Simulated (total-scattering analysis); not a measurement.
# Coordination and bond angles in liquid C

Liquid C at 6500 K, in a periodic box of 64 atoms; ab initio molecular dynamics, DFT, PBE, plane waves, PAW, Nose-Hoover chain, no spin, fixed volume, run in the unnamed code. The density is 2.00 g/cm³, the mean pressure 10.0 GPa. All curves are averages over 1.0 ps. That is long enough for bond lengths and angles, too short for slow changes of the network. It starts from the last frame of a classical run.

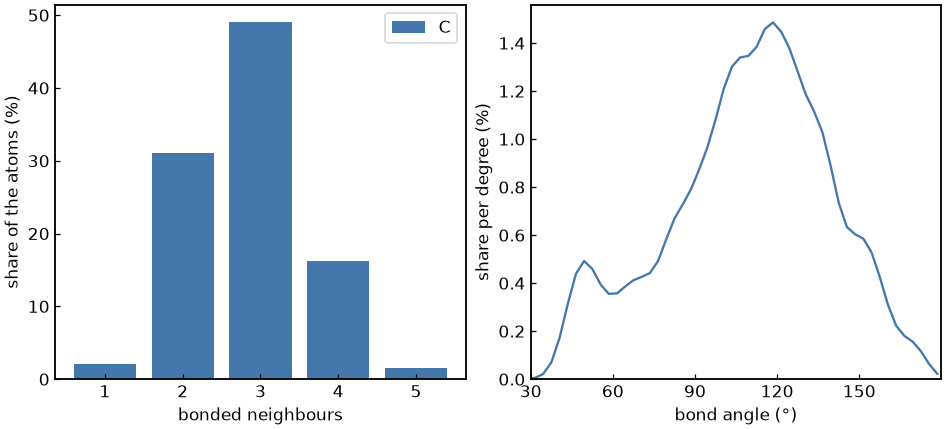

Two atoms count as bonded up to 1.98 Å for C–C, the first minimum of their pair function. 49 % of the C atoms have three neighbours (2.83 on average). The angles between two bonds at an atom cluster around 50° and 118°.

Values given without a source come from calculations.

The run (unnamed code, dynamics of 1843 steps, PBE, C, 64 atoms, k-mesh 1×1×1, cutoff 420 eV) took 61 min on 4 threads of Arm Neoverse V2, shared host.
